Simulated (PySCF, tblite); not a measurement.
# C₃H₇BO₂: bond homolysis, EPR parameters

What do calculations give for the bond homolysis, EPR parameters of C₃H₇BO₂ (`OB(O)C1CC1`)?

Computed with tblite 0.8.0 and PySCF 2.14.0 and routines of our own; the level stands in each step. Atoms count from 0.

## 1. The system as given

13 atoms, charge 0, multiplicity 1; geometry from: start built from the parent or by distance geometry.

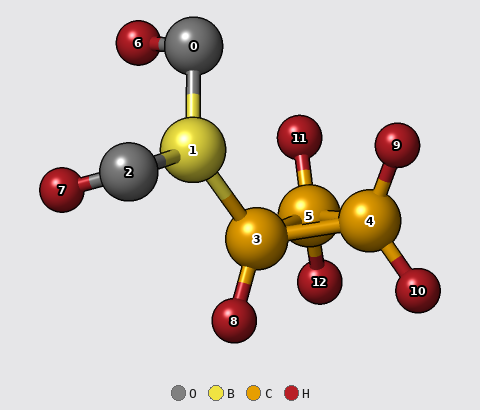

The starting geometry (oxygen grey, boron yellow, carbon amber, hydrogen red).

## 2. Geometry optimisation with GFN2-xTB

The job: settings as JSON, then the geometry in Å.

```
{"job": {"kind": "relax", "xc": "GFN2-xTB", "basis": "xTB"}, "charge": 0, "multiplicity": 1}
O      1.503800     1.366300     0.288600
B      1.165500     0.107100    -0.375500
O      2.183800    -0.535800    -1.220700
C     -0.246700    -0.594800    -0.160500
C     -1.434100     0.230600    -0.571500
C     -1.187200     0.000200     0.887600
H      1.901500     1.126500     1.147000
H      2.706900    -1.102500    -0.618200
H     -0.364200    -1.701900    -0.336100
H     -1.228100     1.273600    -0.903600
H     -2.298300    -0.348200    -0.987500
H     -0.820100     0.895800     1.435000
H     -1.891700    -0.716200     1.379900
```

Launch:

```
$ OMP_NUM_THREADS=1 python redox_run.py task.json out
```

One launch serves the whole session: the jobs run in the order shown.

What it wrote:

```text
step      E/eV     max force
  0    -526.73111    2.447
  1    -527.00849    1.561
  2    -527.17855    1.427
  3    -527.21404    0.743
  4    -527.25355    0.485
  5    -527.27216    0.583
  6    -527.32073    0.532
  7    -527.35497    0.610
  8    -527.40160    0.789
  9    -527.46114    0.984
 10    -527.54992    1.066
 11    -527.65752    1.119
 12    -527.49754    3.347
 13    -527.81507    1.344
 14    -527.88118    0.770
 15    -527.92597    0.759
 16    -527.99381    0.942
 17    -528.03323    0.576
 18    -528.08585    0.425
 19    -528.12067    0.504
 20    -528.14365    0.467
 21    -528.16357    0.581
 22    -528.18210    0.371
 23    -528.19940    0.266
 24    -528.20766    0.231
 25    -528.21267    0.197
 26    -528.21878    0.168
 27    -528.22130    0.154
 28    -528.22291    0.102
 29    -528.22439    0.113
 30    -528.22613    0.123
 31    -528.22772    0.124
 32    -528.22958    0.152
 33    -528.23216    0.160
 34    -528.23536    0.139
 35    -528.23829    0.130
 36    -528.24023    0.099
 37    -528.24150    0.102
 38    -528.24317    0.095
 39    -528.24542    0.131
 40    -528.24731    0.113
 41    -528.24833    0.069
 42    -528.24896    0.064
 43    -528.24957    0.061
 44    -528.25026    0.066
 45    -528.25078    0.053
 46    -528.25102    0.031
 47    -528.25113    0.031
 48    -528.25125    0.030
 49    -528.25138    0.027
 50    -528.25149    0.026
 51    -528.25157    0.023
 52    -528.25165    0.031
 53    -528.25180    0.040
 54    -528.25204    0.053
 55    -528.25235    0.054
 56    -528.25263    0.049
 57    -528.25283    0.040
 58    -528.25302    0.034
 59    -528.25326    0.053
 60    -528.25360    0.077
 61    -528.25404    0.081
 62    -528.25452    0.062
 63    -528.25501    0.056
 64    -528.25557    0.055
 65    -528.25621    0.054
 66    -528.25671    0.044
 67    -528.25701    0.038
 68    -528.25722    0.032
 69    -528.25740    0.031
 70    -528.25759    0.029
 71    -528.25781    0.036
 72    -528.25799    0.026
 73    -528.25807    0.047
 74    -528.25814    0.023
 75    -528.25819    0.020
 76    -528.25828    0.029
 77    -528.25837    0.034
 78    -528.25851    0.040
 79    -528.25867    0.037
 80    -528.25882    0.028
 81    -528.25895    0.024
 82    -528.25905    0.028
 83    -528.25912    0.021
 84    -528.25918    0.023
 85    -528.25924    0.019
 86    -528.25930    0.016
 87    -528.25934    0.012
 88    -528.25936    0.010
 89    -528.25938    0.006
```

Hardware: 1 thread of Arm Neoverse N1, shared host.

Along the way: (not every step is listed)

```tsv
step	energy from step 0 (eV)	largest force (eV/Å)
0	0.0000	2.4467
1	-0.2774	1.5605
2	-0.4474	1.4270
3	-0.4829	0.7431
4	-0.5224	0.4850
5	-0.5411	0.5833
6	-0.5896	0.5317
7	-0.6239	0.6096
8	-0.6705	0.7892
15	-1.1949	0.7588
22	-1.4510	0.3710
29	-1.4933	0.1128
36	-1.5091	0.0986
43	-1.5185	0.0610
50	-1.5204	0.0257
57	-1.5217	0.0399
64	-1.5245	0.0554
71	-1.5267	0.0364
78	-1.5274	0.0404
84	-1.5281	0.0229
85	-1.5281	0.0193
86	-1.5282	0.0156
87	-1.5282	0.0124
88	-1.5283	0.0101
89	-1.5283	0.0064
```

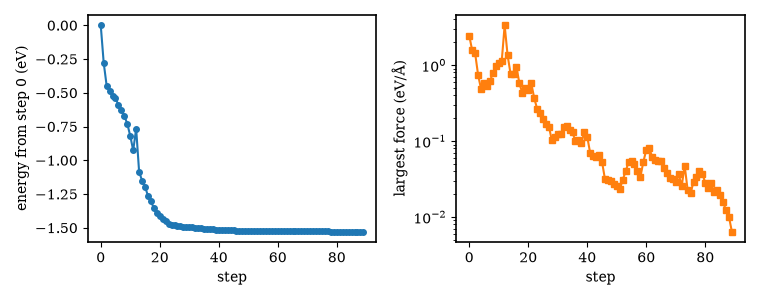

Energy and force, step by step.

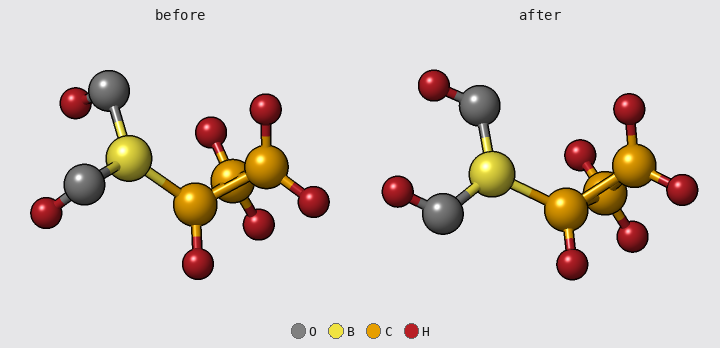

Before and after, at one scale.

Distances of close pairs at the start and the end, largest changes first:

```tsv
bond	before (Å)	after (Å)	change (Å)
B1–O2	1.471	1.358	-0.113
O0–B1	1.463	1.358	-0.105
C3–H8	1.127	1.083	-0.044
C4–H10	1.120	1.080	-0.041
C5–H12	1.119	1.080	-0.039
C4–H9	1.114	1.079	-0.035
C5–H11	1.112	1.079	-0.033
B1–C3	1.592	1.569	-0.023
```

The next job starts from the end point, and lists it.

## 3. Infrared spectrum with GFN2-xTB

The job: settings as JSON, then the geometry in Å.

```
{"job": {"kind": "ir", "xc": "GFN2-xTB", "basis": "xTB"}, "charge": 0, "multiplicity": 1}
O      1.414494     1.181345     0.237899
B      1.151243    -0.091230    -0.157747
O      2.117222    -0.962376    -0.549449
C     -0.334389    -0.594639    -0.167690
C     -1.465713     0.344776    -0.517447
C     -1.314512    -0.127374     0.883706
H      2.331529     1.456826     0.232431
H      3.021607    -0.645626    -0.539361
H     -0.468438    -1.617975    -0.497316
H     -1.208584     1.369760    -0.734275
H     -2.278172    -0.043674    -1.112936
H     -0.954401     0.577764     1.616157
H     -2.020663    -0.846605     1.270570
```

What it wrote:

```text
mode    cm-1     km/mol
  1      54.2      0.98
  2     167.2      4.19
  3     192.5      7.76
  4     356.0     10.75
  5     460.3     15.59
  6     514.6      2.98
  7     546.3     86.51
  8     601.2    301.21
  9     712.6      6.71
 10     809.7      0.42
 11     863.3      5.36
 12     922.8    244.18
 13     945.8      0.25
 14     952.4     55.87
 15    1002.5     24.93
 16    1037.0      4.06
 17    1068.5      0.97
 18    1070.0      3.33
 19    1117.5      1.10
 20    1165.1      0.15
 21    1209.2    220.44
 22    1259.2    111.61
 23    1272.8    314.05
 24    1374.6     92.82
 25    1432.3      0.48
 26    1482.5     10.86
 27    3052.6     34.29
 28    3081.1     26.60
 29    3084.8     28.34
 30    3098.5     15.39
 31    3113.7     69.22
 32    3598.8      2.82
 33    3610.6      2.76
ZPE 270.536  H(298)-E 290.431  G(298)-E 191.600 kJ/mol  S 331.48 J/(mol K)
```

The strongest bands and the atoms that carry them (share of the mass-weighted mode):

```tsv
cm⁻¹	km/mol	atoms
546	86.5	H7 41 %, B1 25 %, H6 17 %
601	301.2	B1 50 %, H7 14 %, H6 12 %, O2 10 %
923	244.2	H6 49 %, H7 39 %
1209	220.4	B1 39 %, H8 26 %, O2 12 %
1259	111.6	B1 36 %, C3 12 %
1273	314.1	B1 46 %, H8 28 %
1375	92.8	C3 37 %, B1 14 %
3114	69.2	H11 39 %, H9 32 %
```

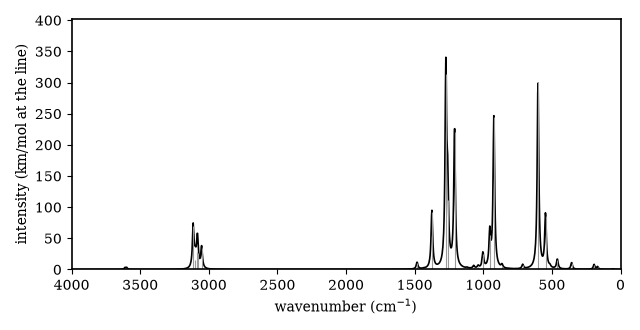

The infrared spectrum from these modes, unscaled. Lines are broadened to a width of 14 cm⁻¹ (Lorentzian).

## 4. Geometry optimisation at PBE0-D3(BJ)/def2-SVP

Settings changed since step 3:

```diff
@@ -1,2 +1,2 @@
-{"job": {"kind": "ir", "xc": "GFN2-xTB", "basis": "xTB"}, "charge": 0, "multiplicity": 1}
+{"job": {"xc": "PBE0", "basis": "def2-SVP", "d3": "d3bj", "grid": 1, "kind": "geom"}, "charge": 0, "multiplicity": 1}
 O      1.414494     1.181345     0.237899
```

What it wrote:

```text
step   0  E = -293.37250683  max force = 0.010189
step   1  E = -293.37359969  max force = 0.002050
step   2  E = -293.37363122  max force = 0.000170
step   3  E = -293.37365161  max force = 0.000681
step   4  E = -293.37369204  max force = 0.001435
step   5  E = -293.37369843  max force = 0.000642
step   6  E = -293.37370060  max force = 0.000152
optimisation converged
```

Run time: 55 s. Hardware: 1 thread of Arm Neoverse N1, shared host.

Step by step:

```tsv
step	energy from step 0 (eV)	largest force component (eV/Å)
0	0.0000	0.5239
1	-0.0297	0.1054
2	-0.0306	0.0087
3	-0.0312	0.0350
4	-0.0323	0.0738
5	-0.0324	0.0330
6	-0.0325	0.0078
```

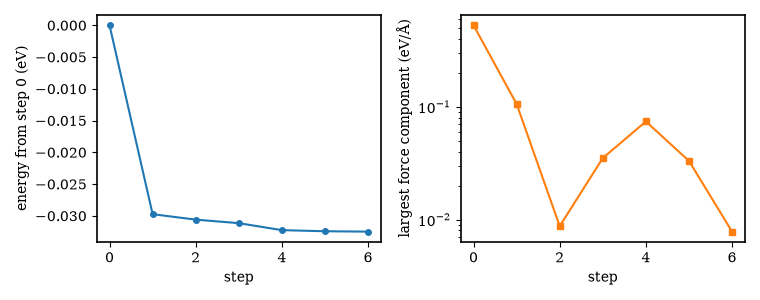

Energy and largest force along the relaxation.

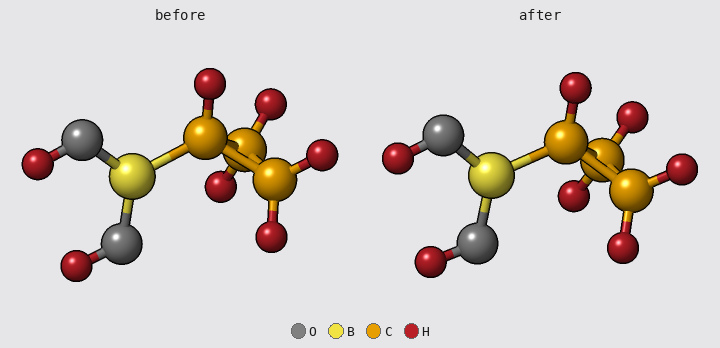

The geometry before (left) and after (right).

Distances of close pairs at the start and the end, largest changes first:

```tsv
bond	before (Å)	after (Å)	change (Å)
C5–H11	1.079	1.094	+0.015
C4–H9	1.079	1.094	+0.015
C4–H10	1.080	1.094	+0.014
C5–H12	1.080	1.093	+0.014
B1–C3	1.569	1.555	-0.014
O0–B1	1.358	1.369	+0.011
C3–H8	1.083	1.094	+0.011
B1–O2	1.358	1.367	+0.008
```

The final coordinates are the input of the step that follows.

```tsv
at the end point	value
point group (found at 0.08 Å tolerance)	Cs
rotational constants (GHz, main isotopes)	6.819, 2.504, 2.135
dipole moment (D)	2.45
```

## 5. Single point (C₃H₇BO₂): M06-2X/def2-TZVP

Geometry: PBE0-D3(BJ)/def2-SVP.

The job: settings as JSON, then the geometry in Å.

```
{"job": {"kind": "sp", "xc": "M06-2X", "basis": "def2-TZVP", "grid": 3}, "charge": 0, "multiplicity": 1}
O      1.453228     1.083738     0.185994
B      1.120454    -0.186787    -0.201827
O      2.036746    -1.107176    -0.627628
C     -0.378190    -0.598007    -0.153254
C     -1.440388     0.435602    -0.469635
C     -1.267465    -0.025321     0.931907
H      2.388586     1.298325     0.140192
H      2.948244    -0.801378    -0.639299
H     -0.606301    -1.622456    -0.462911
H     -1.102297     1.443943    -0.723993
H     -2.321339     0.098981    -1.023137
H     -0.808060     0.664091     1.645640
H     -2.026894    -0.684538     1.361368
```

What it wrote:

```text
coarse grid: 48384 points
cycle   1  E = -293.7997004313  dE =  1.086e+00  |g| = 7.862e-01  |ddm| = 2.612e+00
cycle   2  E = -293.7936882787  dE =  6.012e-03  |g| = 8.693e-01  |ddm| = 1.009e+00
cycle   3  E = -293.9180913350  dE = -1.244e-01  |g| = 4.608e-02  |ddm| = 5.002e-01
cycle   4  E = -293.9184832728  dE = -3.919e-04  |g| = 2.130e-02  |ddm| = 5.449e-02
cycle   5  E = -293.9185811531  dE = -9.788e-05  |g| = 6.728e-03  |ddm| = 2.181e-02
cycle   6  E = -293.9185921727  dE = -1.102e-05  |g| = 1.010e-03  |ddm| = 6.660e-03
cycle   7  E = -293.9185924471  dE = -2.743e-07  |g| = 2.722e-04  |ddm| = 1.564e-03
final grid: 153224 points
cycle   8  E = -293.9193680547  dE = -6.845e-06  |g| = 1.343e-03  |ddm| = 1.739e-02
cycle   9  E = -293.9193681669  dE = -1.122e-07  |g| = 1.185e-03  |ddm| = 2.110e-03
cycle  10  E = -293.9193684810  dE = -3.142e-07  |g| = 1.122e-04  |ddm| = 8.540e-04
cycle  11  E = -293.9193684845  dE = -3.514e-09  |g| = 3.717e-05  |ddm| = 1.830e-04
converged SCF energy = -293.9193684845
```

Wall time 39 s (1 thread of Arm Neoverse N1, shared host); peak memory 0.9 GiB.

## 6. Relaxing the molecule with GFN2-xTB

This step treats C₃H₆BO₂ radical, labelled `[O]B(O)C1CC1` (the label fixes atoms and charge, not where charge and spin sit).

The job: settings as JSON, then the geometry in Å.

```
{"job": {"kind": "relax", "xc": "GFN2-xTB", "basis": "xTB"}, "charge": 0, "multiplicity": 2}
O      1.469500     1.077600     0.180700
B      1.109700    -0.178100    -0.224800
O      2.054200    -1.114800    -0.624400
C     -0.380700    -0.583400    -0.173900
C     -1.443600     0.431800    -0.458300
C     -1.278500    -0.027000     0.923100
H      2.948700    -0.795500    -0.650300
H     -0.594900    -1.613400    -0.457900
H     -1.093300     1.437100    -0.725200
H     -2.330700     0.096300    -1.017800
H     -0.815000     0.660100     1.638800
H     -2.035300    -0.691300     1.361200
```

What it wrote:

```text
step      E/eV     max force
  0    -511.74873    4.612
  1    -512.11289    1.254
  2    -512.15823    0.824
  3    -512.18188    0.386
  4    -512.19349    0.306
  5    -512.20242    0.302
  6    -512.20880    0.290
  7    -512.21879    0.306
  8    -512.22708    0.322
  9    -512.23231    0.172
 10    -512.23473    0.125
 11    -512.23654    0.114
 12    -512.23887    0.199
 13    -512.24102    0.193
 14    -512.24274    0.115
 15    -512.24422    0.104
 16    -512.24576    0.101
 17    -512.24725    0.124
 18    -512.24843    0.083
 19    -512.24922    0.082
 20    -512.24987    0.066
 21    -512.25054    0.083
 22    -512.25113    0.072
 23    -512.25156    0.057
 24    -512.25186    0.060
 25    -512.25211    0.044
 26    -512.25230    0.042
 27    -512.25242    0.027
 28    -512.25249    0.022
 29    -512.25254    0.021
 30    -512.25259    0.021
 31    -512.25263    0.020
 32    -512.25265    0.011
 33    -512.25266    0.005
```

Step by step: (not every step is listed)

```tsv
step	energy from step 0 (eV)	largest force (eV/Å)
0	0.0000	4.6119
1	-0.3642	1.2536
2	-0.4095	0.8244
3	-0.4331	0.3859
4	-0.4448	0.3061
5	-0.4537	0.3016
6	-0.4601	0.2904
7	-0.4701	0.3063
8	-0.4783	0.3220
10	-0.4860	0.1246
12	-0.4901	0.1988
14	-0.4940	0.1151
16	-0.4970	0.1012
18	-0.4997	0.0829
20	-0.5011	0.0659
22	-0.5024	0.0717
24	-0.5031	0.0605
26	-0.5036	0.0422
28	-0.5038	0.0221
29	-0.5038	0.0211
30	-0.5039	0.0208
31	-0.5039	0.0195
32	-0.5039	0.0115
33	-0.5039	0.0047
```

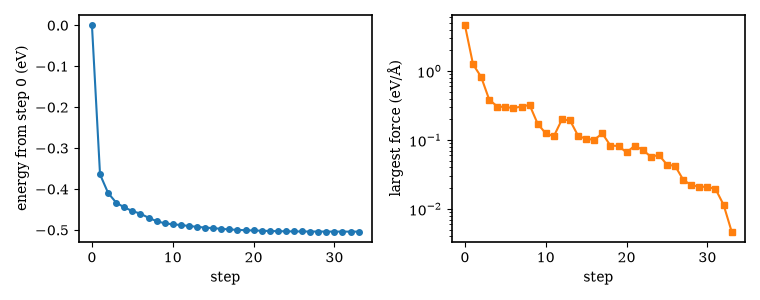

Energy and force, step by step.

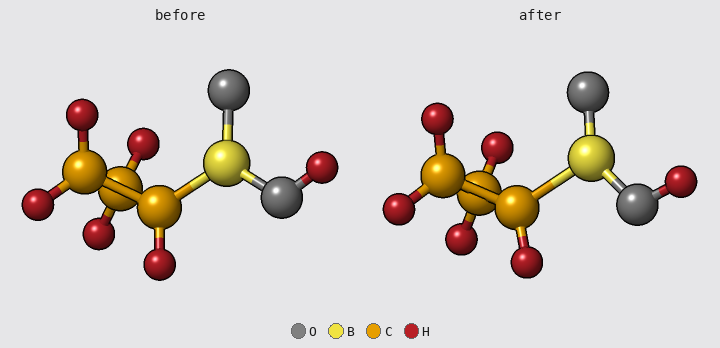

The geometry before (left) and after (right).

Distances of close pairs at the start and the end, largest changes first:

```tsv
bond	before (Å)	after (Å)	change (Å)
B1–C3	1.545	1.713	+0.167
O0–B1	1.368	1.253	-0.115
C4–C5	1.465	1.504	+0.039
C3–C5	1.523	1.485	-0.038
B1–O2	1.389	1.362	-0.027
C4–H9	1.101	1.081	-0.020
C4–H8	1.098	1.078	-0.019
C5–H11	1.098	1.081	-0.017
```

The final coordinates are the input of the step that follows.

## 7. Infrared spectrum with GFN2-xTB

The job: settings as JSON, then the geometry in Å.

```
{"job": {"kind": "ir", "xc": "GFN2-xTB", "basis": "xTB"}, "charge": 0, "multiplicity": 2}
O      1.464298     1.110894     0.181834
B      1.257437    -0.068839    -0.186726
O      1.956891    -1.147367    -0.636480
C     -0.391786    -0.527044    -0.132334
C     -1.469102     0.433850    -0.478598
C     -1.292764    -0.034337     0.939845
H      2.898045    -0.984504    -0.701117
H     -0.423592    -1.553072    -0.467064
H     -1.194222     1.454682    -0.691470
H     -2.297088     0.068761    -1.070741
H     -0.904110     0.683233     1.645026
H     -1.993872    -0.736935     1.368997
```

What it wrote:

```text
mode    cm-1     km/mol
  1      30.0      2.27
  2     186.9      7.59
  3     206.8      0.09
  4     300.0      4.39
  5     401.2     52.67
  6     434.9     95.05
  7     518.0     27.45
  8     526.1    163.72
  9     764.8     11.81
 10     820.3     13.02
 11     931.4    153.48
 12     936.0     60.62
 13     978.2     11.86
 14     986.5      0.52
 15    1035.2     48.20
 16    1044.3      0.86
 17    1063.1     18.94
 18    1072.9      0.57
 19    1130.7      0.77
 20    1141.1     49.58
 21    1328.1      4.89
 22    1410.4      3.41
 23    1458.3      8.36
 24    1621.5    314.68
 25    3056.6     14.84
 26    3063.8     14.70
 27    3069.7      9.52
 28    3104.1      1.96
 29    3113.9     11.22
 30    3623.0     33.70
ZPE 235.411  H(298)-E 255.713  G(298)-E 154.216 kJ/mol  S 340.42 J/(mol K)
```

Hardware: 1 thread of Arm Neoverse N1, shared host.

The strongest bands and the atoms that carry them (share of the mass-weighted mode):

```tsv
cm⁻¹	km/mol	atoms
401	52.7	C3 26 %, O0 26 %, B1 15 %, O2 13 %
435	95.0	H6 80 %, B1 10 %
526	163.7	B1 69 %, O2 11 %
931	153.5	O2 38 %, H6 17 %, O0 13 %
936	60.6	H7 18 %, C4 12 %, C5 12 %, O2 11 %
1035	48.2	H6 47 %, B1 25 %, O2 10 %
1141	49.6	H7 46 %, C3 16 %
1622	314.7	B1 64 %, O0 31 %
```

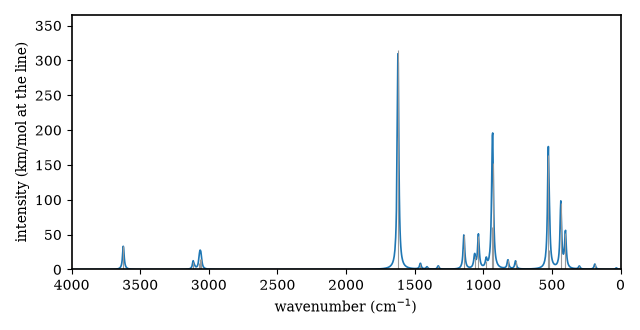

The infrared spectrum from these modes, unscaled. Lines are broadened to a width of 14 cm⁻¹ (Lorentzian).

## 8. Geometry optimisation at PBE0-D3(BJ)/def2-SVP

This step treats C₃H₆BO₂ radical, labelled `[O]B(O)C1CC1` (the label fixes atoms and charge, not where charge and spin sit).

Settings changed since step 7:

```diff
@@ -1,2 +1,2 @@
-{"job": {"kind": "ir", "xc": "GFN2-xTB", "basis": "xTB"}, "charge": 0, "multiplicity": 2}
+{"job": {"xc": "PBE0", "basis": "def2-SVP", "d3": "d3bj", "grid": 1, "kind": "geom"}, "charge": 0, "multiplicity": 2}
 O      1.464298     1.110894     0.181834
```

What it wrote:

```text
step   0  E = -292.68110915  max force = 0.057565
step   1  E = -292.69069079  max force = 0.020243
step   2  E = -292.69329072  max force = 0.009940
step   3  E = -292.69342284  max force = 0.006107
step   4  E = -292.69377664  max force = 0.001485
step   5  E = -292.69375299  max force = 0.003750
step   6  E = -292.69381628  max force = 0.000972
step   7  E = -292.69383525  max force = 0.000779
step   8  E = -292.69383932  max force = 0.000902
step   9  E = -292.69384456  max force = 0.000379
optimisation converged
```

It took 2.3 min on 1 thread of Arm Neoverse N1, shared host.

Relaxation path:

```tsv
step	energy from step 0 (eV)	largest force component (eV/Å)
0	0.0000	2.9601
1	-0.2607	1.0409
2	-0.3315	0.5111
3	-0.3351	0.3140
4	-0.3447	0.0764
5	-0.3441	0.1928
6	-0.3458	0.0500
7	-0.3463	0.0401
8	-0.3464	0.0464
9	-0.3465	0.0195
```

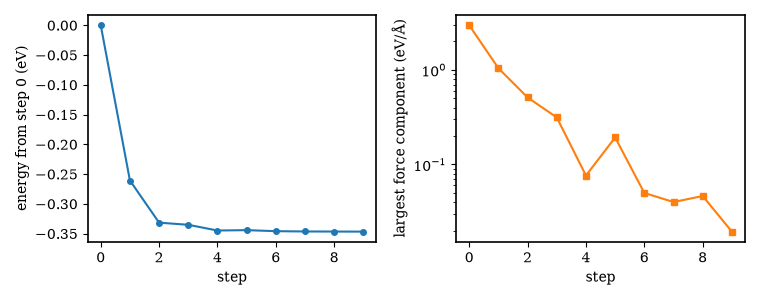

Energy and force, step by step.

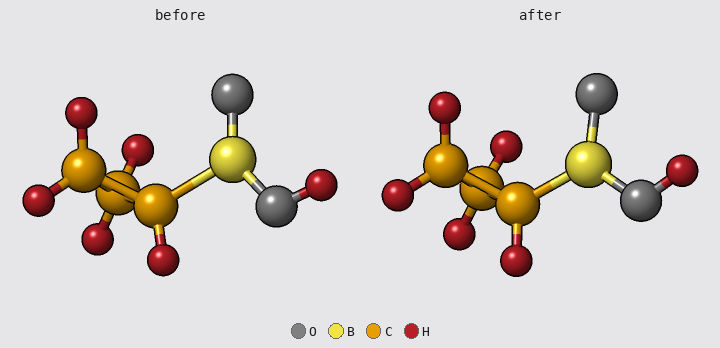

The geometry before (left) and after (right).

Close pairs (by a distance rule), those that changed most:

```tsv
bond	before (Å)	after (Å)	change (Å)
B1–C3	1.713	1.565	-0.147
O0–B1	1.253	1.345	+0.092
C3–C4	1.485	1.513	+0.028
C3–C5	1.485	1.512	+0.028
C3–H7	1.080	1.096	+0.017
C4–C5	1.504	1.488	-0.016
C4–H8	1.078	1.093	+0.015
C5–H10	1.079	1.093	+0.015
```

The next job starts from the end point, and lists it.

```tsv
at the end point	value
rotational constants (GHz, main isotopes)	7.294, 2.472, 2.157
dipole moment (D)	0.43
⟨S²⟩	0.754
```

(Part 1 of 4 ends here.)
